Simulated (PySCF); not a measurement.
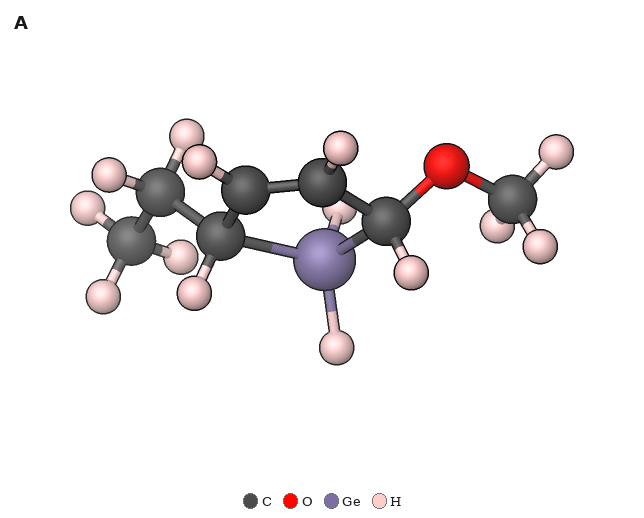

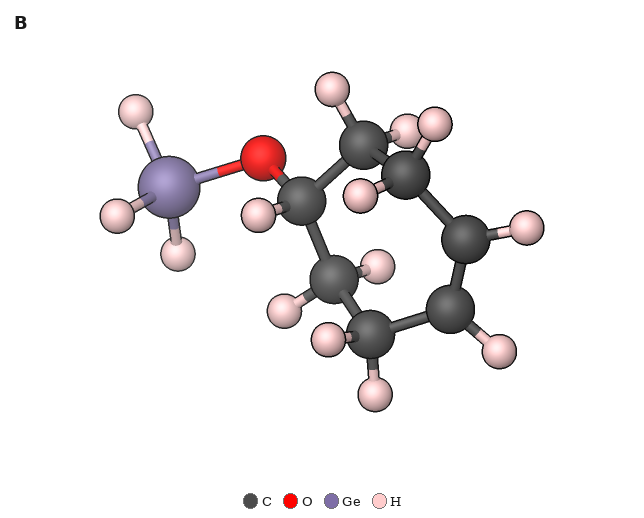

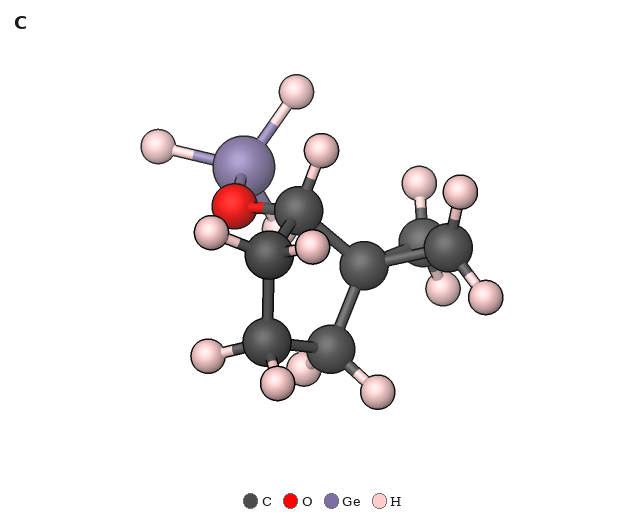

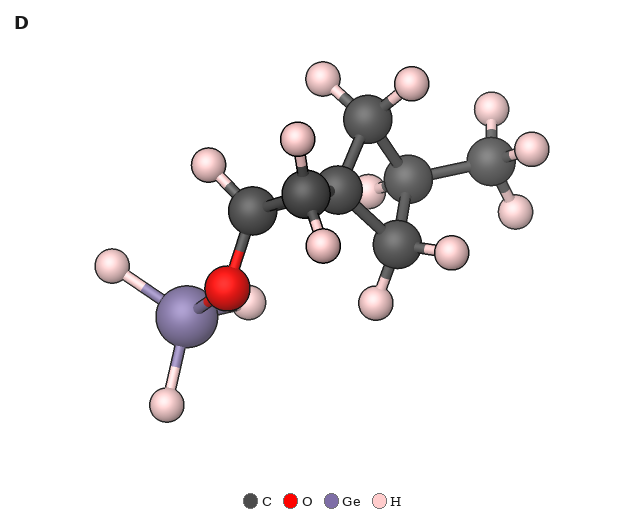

4 stationary structures of one formula. Geometries: PBE0-D3(BJ)/def2-SVP. Electronic energies: PBE0-D3(BJ)/def2-SVP (PySCF 2.14.0), without zero-point energy. No frequency run is at hand to confirm each as a minimum. Each is one conformer, not always the lowest.

Question: Which is lowest in energy, and by how much?

Answer: B is lowest; C lies 0.120 eV above it, A lies 0.831 eV above it, D lies 0.976 eV above it. A is `CC[C@@H]1C=C[C@H](OC)[GeH2]1`, B is `[GeH3][O]C1CCC=CCC1`, C is `[GeH3][O][C@H]1CCCC12CC2`, D is `C[C@H]1C[C@@]2(C[C@@H]2[O][GeH3])C1`.

Cost: 4 timed runs behind this (PBE0-D3(BJ)/def2-SVP geometry optimisation; inputs of 23 atoms) took 5.1 to 9.3 min of wall time each, on one thread of various Arm Neoverse processors. The hosts were shared, so the times are rough.
